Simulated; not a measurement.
# Simulated STM of Cr monolayer on Ta(110), started antiferromagnetic, part 2 of 3

Wanted: filled- and empty-state images of Cr monolayer on Ta(110), started antiferromagnetic.

Plane-wave DFT, PBE, built-in PAW (the session's first sound run).

So far, work function, upper face (eV): step 2 (relaxation) 3.94.

**3. Images and spectra**

This step: plane-wave DFT, PBE, built-in PAW; Tersoff-Hamann images.

In the Tersoff-Hamann model the current follows the density of the states between the Fermi level and the bias, at the tip's place. That density is a faint tail, so the mesh is dense, empty bands are added and converged tightly, and narrow windows give the spectrum.

Input file input.yaml:

```yaml
crystal:
  lattice:
    - [4.6810468915, 0.0, 0.0]
    - [0.0, 3.31, 0.0]
    - [0.0, 0.0, 26.1060129824]
  atoms:
    - { symbol: Ta, position: [0.0, 0.0, 0.3255954866] }
    - { symbol: Ta, position: [0.5, 0.5, 0.3255954866] }
    - { symbol: Ta, position: [0.0, 0.5, 0.4152500596] }
    - { symbol: Ta, position: [0.5, 0.0, 0.4152500596] }
    - { symbol: Ta, position: [0.0, 0.0, 0.5047142874] }
    - { symbol: Ta, position: [0.5, 0.5, 0.5047142884] }
    - { symbol: Ta, position: [0.0, 0.5, 0.5947381881] }
    - { symbol: Ta, position: [0.5, 0.0, 0.5947381925] }
    - { symbol: Cr, position: [0.0, 0.0, 0.6748845772], spin: 3.0 }
    - { symbol: Cr, position: [0.5, 0.5, 0.6748845776], spin: -3.0 }
magnetization:
  spin_polarized: true
kpoints:
  mp_grid: { grid: [14, 18, 1] }
hamiltonian:
  xc: pbe
scf:
  occupations: { method: fermi_dirac, width: 0.05 }
  convergence: { dr2_threshold: 1.0e-09 }
  n_extra_bands: 22
efield:
  axis: 3
  dipole_correction: true
  ramp_position: 0.97
  ramp_width: 0.06
output:
  band_densities:
    - { e_range: [-0.3, 0] }
    - { e_range: [-1.0, 0] }
    - { e_range: [-2.0, 0] }
    - { e_range: [0, 0.3] }
    - { e_range: [0, 1.0] }
    - { e_range: [0, 2.0] }
    - { e_range: [-2.0, -1.8] }
    - { e_range: [-1.8, -1.6] }
    - { e_range: [-1.6, -1.4] }
    - { e_range: [-1.4, -1.2] }
    - { e_range: [-1.2, -1.0] }
    - { e_range: [-1.0, -0.8] }
    - { e_range: [-0.8, -0.6] }
    - { e_range: [-0.6, -0.4] }
    - { e_range: [-0.4, -0.2] }
    - { e_range: [-0.2, 0.0] }
    - { e_range: [0.0, 0.2] }
    - { e_range: [0.2, 0.4] }
    - { e_range: [0.4, 0.6] }
    - { e_range: [0.6, 0.8] }
    - { e_range: [0.8, 1.0] }
    - { e_range: [1.0, 1.2] }
    - { e_range: [1.2, 1.4] }
    - { e_range: [1.4, 1.6] }
    - { e_range: [1.6, 1.8] }
    - { e_range: [1.8, 2.0] }
  band_residual_tolerance: 0.0001
  dos: { projected: true, e_range: [-5, 4] }
  write_potential: true
  write_density: true
  volumetric_format: npy
```

Launch:

```sh
$ dft run input.yaml --threads 4 --pin off --max-ram 6144MiB --backend cpu --events-out ev --progress --plain --runs-dir out
```

Numbers of over 12 decimals in the logs are rounded to 6 here.

The log of the run:

```text
[...]
Crystal: 10 atoms, lattice volume = 404.493 Å³
Basis set: ecut = 420 eV, 7971 PW (Γ)
Bands: 88, of which v1, the nominal top of the filled ones, is band 66 counted from 1 (65 counted from 0)
Symmetry: 4 space group operations
k-points: 80 of 252
[...]
Starting moments: Σ|m| = 6 μB on 2 of 10 sites
[...]
SCF iter   1: F=—  HF=-86213.847522 eV  |F-HF|=—  |Δ(HF+E_count)|=         —  Δρ=4.09e-2 (↑4.09e-2 ↓4.09e-2)  dr2=1.78e2  dr2_m=3.58e-1  M=0.000 μB ∫|m|=5.367 μB  β_m=0.30  ethr=3.10e-3  p=-0.000 e·Å  D=-2.74e-7 V/Å  ΔV_dip=0.00 eV  dr2_dipole=7.46e-1  V_vac-E_F(+/−)=7.42/7.42 eV  ⟨swp⟩=8.9  Hψ=67824  notcnv=0  defer=283
[...]
SCF iter  15: F=-86208.125894 eV  HF=-86208.125894 eV  |F-HF|=2.47e-10  |Δ(HF+E_count)|=  1.31e-10  Δρ=1.05e-7 (↑1.05e-7 ↓6.63e-8)  dr2=1.41e-10  dr2_m=1.36e-11  M=-0.000 μB ∫|m|=6.859 μB  ethr=1.00e-12  p=0.076 e·Å  D=3.40e-2 V/Å  ΔV_dip=-0.89 eV  dr2_dipole=4.11e-11  V_vac-E_F(+/−)=3.90/4.79 eV  ⟨swp⟩=17.4  Hψ=73163  notcnv=0
SCF 1 converged in 15 iterations: F = -86208.125894 eV  dr2 = 1.41e-10
[...]
NSCF: frozen V_eff on 2 k-points
efield: sawtooth ramp at fractional position 0.9700 (kept from the solve that this one continues, or follows in the run), width 0.0600; the density the first Hamiltonian is built on has a dipole p = 0.076 e·Å; the dipole correction subtracts the counter field D = 3.40e-2 V/Å, which shifts the + side's vacuum level by -0.89 eV against the − side's; the planar-averaged density in the ramp window peaks in size at 5.9e-6 e/Å³
SCF converged after 15 iterations
Magnetization: -0.0000 μB (66.0000 up, 66.0000 down)
Absolute magnetization: 6.8615 μB (∫|ρ↑−ρ↓|, with the PAW one-centre terms)
[...]
Per-site moments (μB) at R_I (Å): [(-0.00123051, 1.182449), (0.00123053, 1.182449), (-0.00606853, 1.180776), (0.00606853, 1.180776), (-0.038636, 1.180776), (0.038636, 1.180776), (-0.126461, 1.100436), (0.126462, 1.100436), (2.842371, 1.100436), (-2.842372, 1.100436)]
Free energy (F): -86208.125894 eV
[...]
Internal energy: -86208.012403 eV  (E = F + TS)
E sigma→0 (E₀):  -86208.069148 eV
Entropy (-TS):   -0.113490 eV (-11.349 meV/atom)
Fermi energy:    5.399242 eV
Dipole field:    D = 0.034040 V/Å  (p = 0.076093 e·Å, saw-weighted, corrected)
Work function:   Φ+ = 3.9029 eV   Φ− = 4.7915 eV
[...]
--- Band table (eV; the first three rows and the last of 160) ---
  k-point 0 ↑: bands = [... 62 lower, 5.4769, 5.5624, 5.8153, 5.8650, 5.9357, 6.2176, 6.4545, 6.5457, ... 18 higher]
  k-point 1 ↑: bands = [... 62 lower, 5.3690, 5.4769, 5.7957, 5.8134, 5.9180, 6.1806, 6.3583, 6.5013, ... 18 higher]
  k-point 2 ↑: bands = [... 62 lower, 5.1087, 5.2969, 5.6811, 5.7421, 5.8196, 6.0755, 6.2124, 6.3451, ... 18 higher]
  k-point 79 ↓: bands = [... 62 lower, 5.1051, 5.1434, 5.4332, 5.9590, 5.9854, 6.0311, 6.0405, 6.7615, ... 18 higher]
--- Band densities, each state counted as filled ---
  window                                       electrons  max residual (eV)  cut levels
  e_range: [-0.3, 0]                 2.250000 + 2.250000             2.6e-6           0
  e_range: [-1, 0]                   8.003968 + 8.003968             3.1e-6           0
  e_range: [-2, 0]                 15.456349 + 15.456349             3.1e-6           0
  e_range: [0, 0.3]                  1.837302 + 1.837302             9.0e-6           0
  e_range: [0, 1]                    4.603175 + 4.603175             5.0e-5           0
  e_range: [0, 2]                    9.253968 + 9.253968             5.0e-5           0
  e_range: [-2, -1.8]                0.615079 + 0.615079             3.1e-6           0
  e_range: [-1.8, -1.6]              1.773810 + 1.773810             2.9e-6           0
  e_range: [-1.6, -1.4]              1.912698 + 1.912698             2.7e-6           0
  e_range: [-1.4, -1.2]              1.734127 + 1.734127             2.6e-6           0
  e_range: [-1.2, -1]                1.416667 + 1.416667             2.4e-6           0
  e_range: [-1, -0.8]                1.793651 + 1.793651             2.6e-6           0
  e_range: [-0.8, -0.6]              1.678571 + 1.678571             2.2e-6           0
  e_range: [-0.6, -0.4]              1.496032 + 1.496032             2.1e-6           0
  e_range: [-0.4, -0.2]              1.507937 + 1.507937             3.1e-6           0
  e_range: [-0.2, 0]                 1.527778 + 1.527778             2.6e-6           0
  e_range: [0, 0.2]                  1.246032 + 1.246032             7.0e-6           0
  e_range: [0.2, 0.4]                1.027778 + 1.027778             9.0e-6           0
  e_range: [0.4, 0.6]                1.063492 + 1.063492             3.3e-5           0
  e_range: [0.6, 0.8]                0.710317 + 0.710317             5.0e-5           0
  e_range: [0.8, 1]                  0.555556 + 0.555556             4.6e-5           0
  e_range: [1, 1.2]                  0.523810 + 0.523810             3.5e-5           0
  e_range: [1.2, 1.4]                1.039683 + 1.039683             3.5e-5           0
  e_range: [1.4, 1.6]                1.210317 + 1.210317             4.8e-5           0
  e_range: [1.6, 1.8]                0.797619 + 0.797619             4.2e-5           0
  e_range: [1.8, 2]                  1.079365 + 1.079365             4.6e-5           0
```

It took 4.7 min on 4 threads of Arm Neoverse V2, shared host; peak memory 5.3 GiB; 19 min of CPU time.

Reading the cycles: dr2 is the Hartree energy of the density residual (eV), the measure of convergence; HF is the Harris–Foulkes estimate of the energy, which meets the free energy F at convergence.

Numbers from this step:

* energy at zero smearing: -86208.0691 eV
* work function, upper face: 3.903 eV
* work function, lower face: 4.792 eV
* dipole along the normal: 0.07609 e·Å
* decay constant at -0.3 V: 1.107 Å⁻¹
* decay constant at -1 V: 1.102 Å⁻¹
* decay constant at -2 V: 1.131 Å⁻¹
* decay constant at +0.3 V: 0.9994 Å⁻¹
* decay constant at +1 V: 0.9562 Å⁻¹
* decay constant at +2 V: 0.8579 Å⁻¹
* step between the vacuum levels: -0.8886 eV

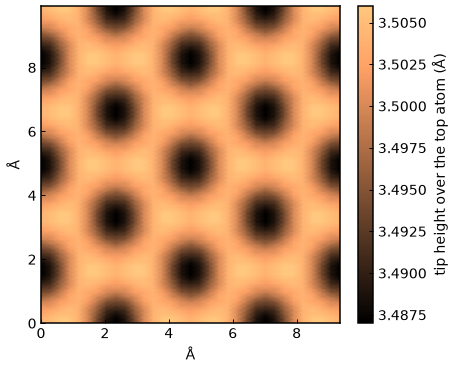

Tip height over the top atom over a1 and a2. Constant current at the density 1.695e-04 e/Å^3, sample bias +0.3 V. The cell is repeated, with its origin at the lower left corner.

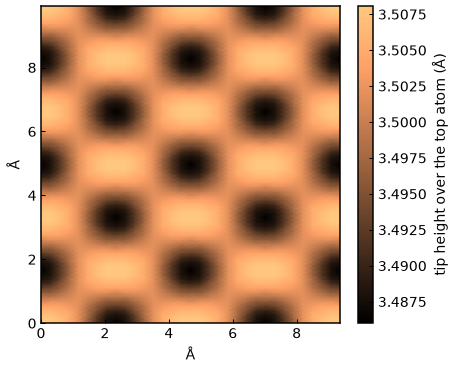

Tip height over the top atom over a1 and a2. Constant current at the density 7.208e-04 e/Å^3, sample bias +1 V. The cell is repeated, with its origin at the lower left corner.

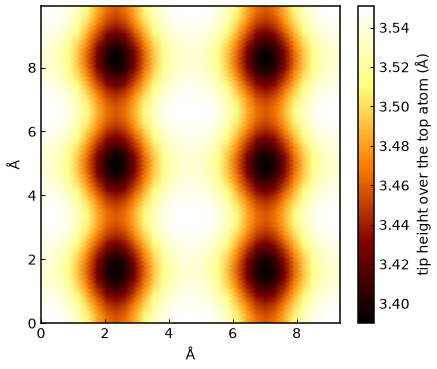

Tip height over the top atom over a1 and a2. Constant current at the density 7.741e-05 e/Å^3, sample bias -0.3 V, tip polarisation 0.4 along the up spin. The cell is repeated, with its origin at the lower left corner.

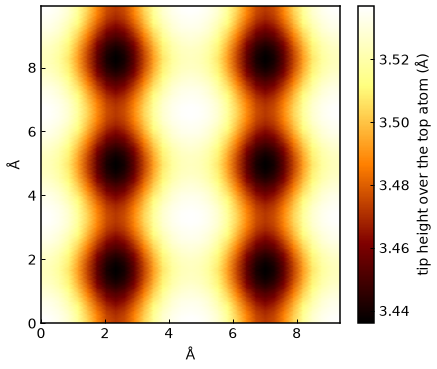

Tip height over the top atom over a1 and a2. Constant current at the density 2.508e-04 e/Å^3, sample bias -1 V, tip polarisation 0.4 along the up spin. The cell is repeated, with its origin at the lower left corner.

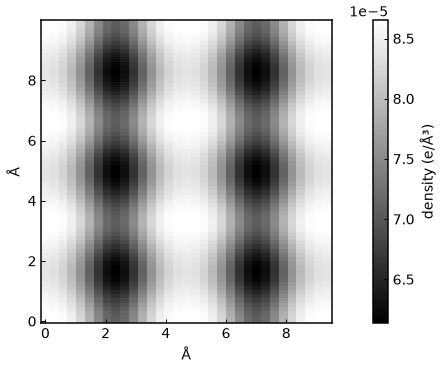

Density over a1 and a2. Constant height 3.5 Å over the top atom, sample bias -0.3 V, tip polarisation 0.4 along the up spin. The cell is repeated, with its origin at the lower left corner.

Table of local density of states 4 A over the top atom by energy, zero at the Fermi level; values in e/(Å³ eV):

```
energy (eV)  mean over the cell  over the first top atom  over the second top atom  over Cr (atom 9)  over Ta (atom 7)
      -1.90              6.4e-6                   6.4e-6                    6.4e-6            6.4e-6            6.6e-6
      -1.70              2.0e-5                   1.8e-5                    1.8e-5            1.8e-5            2.1e-5
      -1.50              1.5e-5                   1.3e-5                    1.3e-5            1.3e-5            1.6e-5
      -1.30              1.5e-5                   1.3e-5                    1.3e-5            1.3e-5            1.6e-5
      -1.10              2.8e-5                   2.6e-5                    2.6e-5            2.6e-5            2.9e-5
      -0.90              1.8e-4                   1.8e-4                    1.8e-4            1.8e-4            1.8e-4
      -0.70              6.1e-5                   6.0e-5                    6.0e-5            6.0e-5            6.1e-5
      -0.50              2.7e-5                   2.5e-5                    2.5e-5            2.5e-5            2.8e-5
      -0.30              7.1e-5                   6.9e-5                    6.9e-5            6.9e-5            7.1e-5
      -0.10              8.6e-5                   8.2e-5                    8.2e-5            8.2e-5            8.7e-5
       0.10              1.3e-4                   1.3e-4                    1.3e-4            1.3e-4            1.3e-4
       0.30              3.5e-4                   3.6e-4                    3.6e-4            3.6e-4            3.5e-4
       0.50              5.3e-4                   5.4e-4                    5.4e-4            5.4e-4            5.2e-4
       0.70              2.1e-4                   2.1e-4                    2.1e-4            2.1e-4            2.1e-4
       0.90              1.8e-4                   1.8e-4                    1.8e-4            1.8e-4            1.8e-4
       1.10              2.0e-4                   2.0e-4                    2.0e-4            2.0e-4            2.0e-4
       1.30              1.3e-4                   1.2e-4                    1.2e-4            1.2e-4            1.5e-4
       1.50              2.4e-4                   2.4e-4                    2.4e-4            2.4e-4            2.3e-4
       1.70              3.7e-4                   3.8e-4                    3.8e-4            3.8e-4            3.6e-4
       1.90              8.6e-4                   8.8e-4                    8.8e-4            8.8e-4            8.3e-4
```

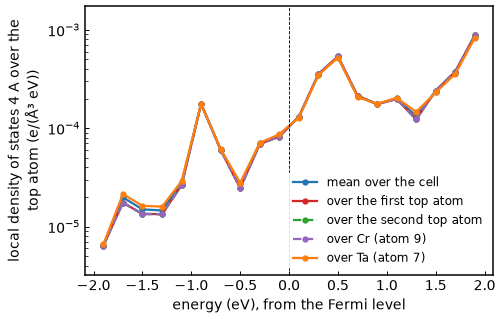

Local density of states 4 A over the top atom, plotted against energy.

Table of spin polarisation of the vacuum states at 4 A by energy, zero at the Fermi level:

```
energy (eV)  mean over the cell  over the first top atom  over the second top atom  over Cr (atom 9)  over Ta (atom 7)
      -1.90             -2.0e-6                    0.112                    -0.112             0.112             0.189
      -1.70             -2.9e-7                   -0.290                     0.290            -0.290           -0.0641
      -1.50             -2.2e-7                   -0.287                     0.287            -0.287             0.138
      -1.30              1.9e-7                  -0.0574                    0.0574           -0.0574             0.293
      -1.10              6.4e-8                   0.0183                   -0.0183            0.0183             0.164
      -0.90              3.0e-7                    0.110                    -0.110             0.110            0.0638
      -0.70              9.9e-7                    0.179                    -0.179             0.179            0.0775
      -0.50              3.3e-7                    0.272                    -0.272             0.272             0.191
      -0.30              1.6e-7                    0.433                    -0.433             0.433             0.372
      -0.10              9.9e-8                    0.321                    -0.321             0.321             0.126
       0.10              3.2e-7                    0.288                    -0.288             0.288             0.169
       0.30             -2.6e-7                    0.283                    -0.283             0.283             0.198
       0.50             -1.6e-7                    0.301                    -0.301             0.301             0.241
       0.70             -4.0e-7                    0.356                    -0.356             0.356             0.287
       0.90             -5.1e-7                    0.221                    -0.221             0.221            0.0249
       1.10             -3.0e-7                    0.155                    -0.155             0.155           -0.0590
       1.30             -2.4e-6                   0.0289                   -0.0289            0.0289            -0.372
       1.50             -2.5e-6                  0.00903                  -0.00903           0.00903            -0.134
       1.70              2.0e-6                   -0.266                     0.266            -0.266            -0.261
       1.90             -1.6e-7                   -0.287                     0.287            -0.287            -0.254
```

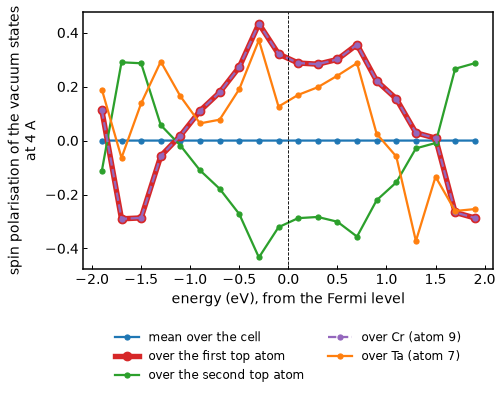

Spin polarisation of the vacuum states at 4 A, plotted against energy.

States from -1 to 0 eV. Table of planar mean of the window's density by height over the top atom:

```
height over the top atom (Å)  planar mean of the window's density (e/Å³)
                        1.50                                      0.0154
                        1.75                                     0.00960
                        2.00                                     0.00586
                        2.25                                     0.00353
                        2.50                                     0.00211
                        2.75                                     0.00125
                        3.00                                      7.3e-4
                        3.25                                      4.3e-4
                        3.50                                      2.5e-4
                        3.75                                      1.5e-4
                        4.00                                      8.4e-5
                        4.25                                      4.8e-5
                        4.50                                      2.8e-5
                        4.75                                      1.6e-5
                        5.00                                      8.9e-6
                        5.25                                      5.1e-6
                        5.50                                      2.9e-6
                        5.75                                      1.6e-6
                        6.00                                      9.1e-7
                        6.25                                      5.1e-7
                        6.50                                      2.9e-7
                        6.75                                      1.6e-7
```

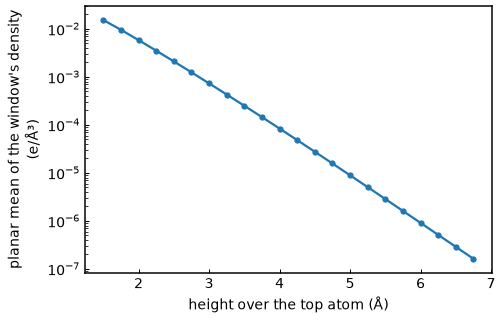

Planar mean of the window's density against height over the top atom.

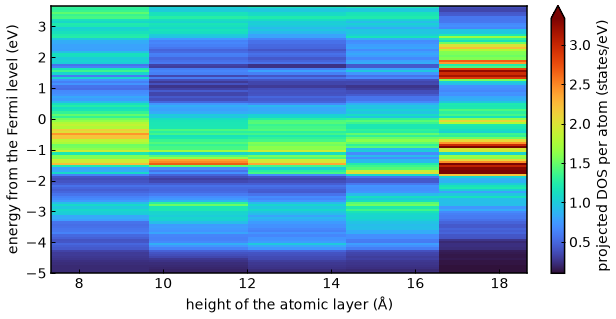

Projected DOS per atom over height of the atomic layer and energy from the Fermi level. Layers: Ta2 Ta2 Ta2 Ta2 Cr2 from below.

Site moment by atom:

```
atom  site moment (μB)
 Ta1              0.00
 Ta2              0.00
 Ta3             -0.01
 Ta4              0.01
 Ta5             -0.04
 Ta6              0.04
 Ta7             -0.13
 Ta8              0.13
 Cr9              2.84
Cr10             -2.84
```

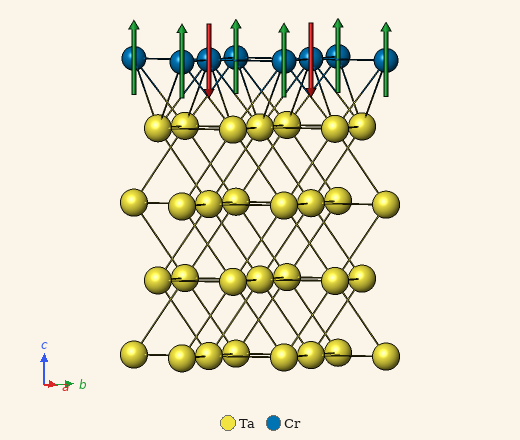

Site moment as arrows, the longest 2.84 μB. Up and down stand for the sign. Arrows give size and sign along the axis of quantisation, drawn up and down the page. The two directions have two colours. 1×2×1 cells are drawn. Some periodic images of atoms are drawn too.

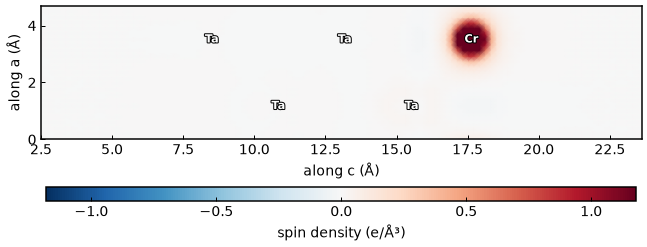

Spin density in the ca plane at fractional y = 0.000, with atoms of Ta and Cr within 0.2 Å of it. The map starts off the cell's origin, so that atoms lie inside it. The far vacuum is left out of the map.

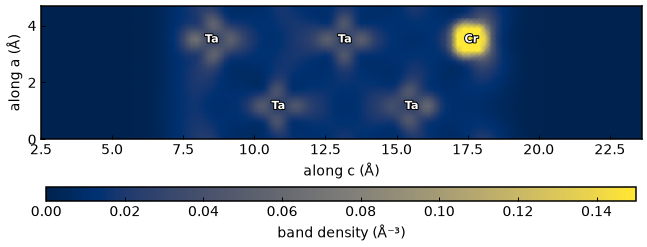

Band density in the ca plane at fractional y = 0.000, with atoms of Ta and Cr within 0.2 Å of it. The map starts off the cell's origin, so that atoms lie inside it. The far vacuum is left out of the map.

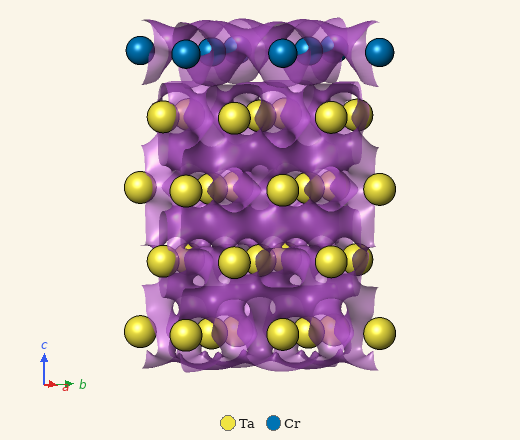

Surface of band density = 0.018 Å⁻³, which holds about 70 % of the integral of its size. 1×2×1 cells are drawn.

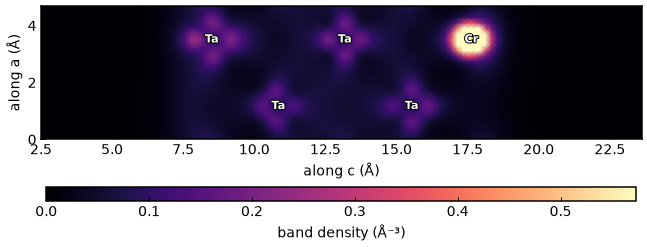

Band density in the ca plane at fractional y = 0.000, with atoms of Ta and Cr within 0.2 Å of it. The map starts off the cell's origin, so that atoms lie inside it. The far vacuum is left out of the map.

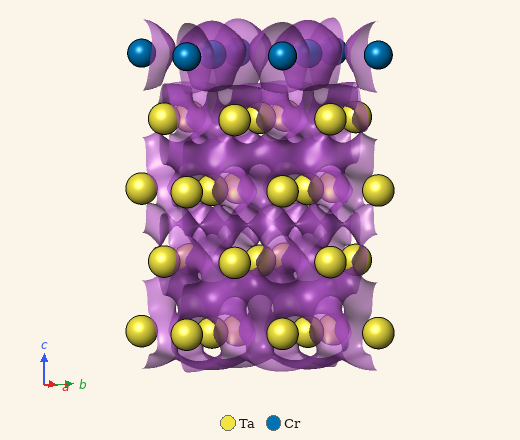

Surface of band density = 0.065 Å⁻³, which holds about 70 % of the integral of its size. 1×2×1 cells are drawn.

By hand: a state at energy E under a flat barrier decays with κ = 0.512 √(barrier in eV) Å⁻¹. For the window at +0.3 V the mean barrier is 3.90 − (+0.15) = 3.75 eV, so κ = 0.99 Å⁻¹ for states at the zone centre; the fit gives 1.00 Å⁻¹. The two agree.

Over the biases and setpoints the corrugation runs from 0.015 to 0.033 Å.

(Part 2 of 3 ends here.)

[Logs are printed without paths, hosts, clocks, repeated set-up lines and the standing remarks that a program may print on its own settings, such as how far it seeks lower states.]

[Hosts, paths, dates, database ids (printed as entryN), source tags and the programs' standing remarks are cut or masked in the printed files.]
